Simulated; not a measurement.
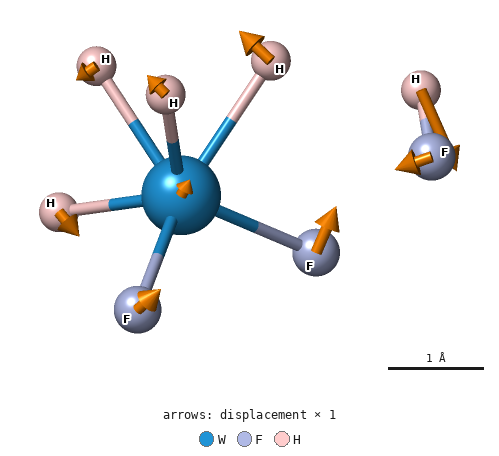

This is a relaxation of WH$_{5}$F$_{3}$. The starting structure is drawn; orange arrows show the displacements, at their true length. The two geometries are superimposed by the best rigid fit.

Style: ball-and-stick. Shown at a tilt.

The run was meant to prepare an end point of a later path (reaction) calculation, from a guessed geometry; whether the relaxed structure still is that end point isn't judged here.

All numbers below come from RHF/def2-SVP. Set-up: no spin polarisation; force threshold 0.03 eV/Å; at most 50 steps.

### What did the optimiser do to the structure, and how much energy did it gain?

The atom that moves furthest after the best rigid fit is an H atom (0.94 Å). By element the largest moves are H 0.94 Å, F 0.54 Å, W 0.20 Å. Among the contacts that change: F–W 3.045 → 2.541 Å, H–W 1.703 → 1.662 Å, F–W 1.875 → 1.902 Å, F–W 1.865 → 1.876 Å. Among the angles between lasting bonds that change: F–W–F 112.9° → 118.7°, H–W–F 122.5° → 118.6°, F–W–H 101.5° → 98.7°. The energy falls by 26.5 kJ/mol in 13 accepted moves (19 points after the start). The largest force component goes from 0.56 to 0.024 eV/Å. The line search rejected the trial steps at points 2, 8, 12, 14, 15, 18 of the run, counted from 0.

Limits of the set-up: Hartree-Fock leaves out electron correlation.

Run time: the run behind this (9 atoms in its input) took 46 s of wall time on one thread of AMD EPYC 7R43 (Zen 3), with a peak memory of 0.2 GiB. Launch command: `dft run input.yaml --threads 1 --pin off --max-ram 2048MiB --backend cpu --events-out ev --progress --plain --runs-dir out`. The host was shared, so the time is rough. The program was a development build.
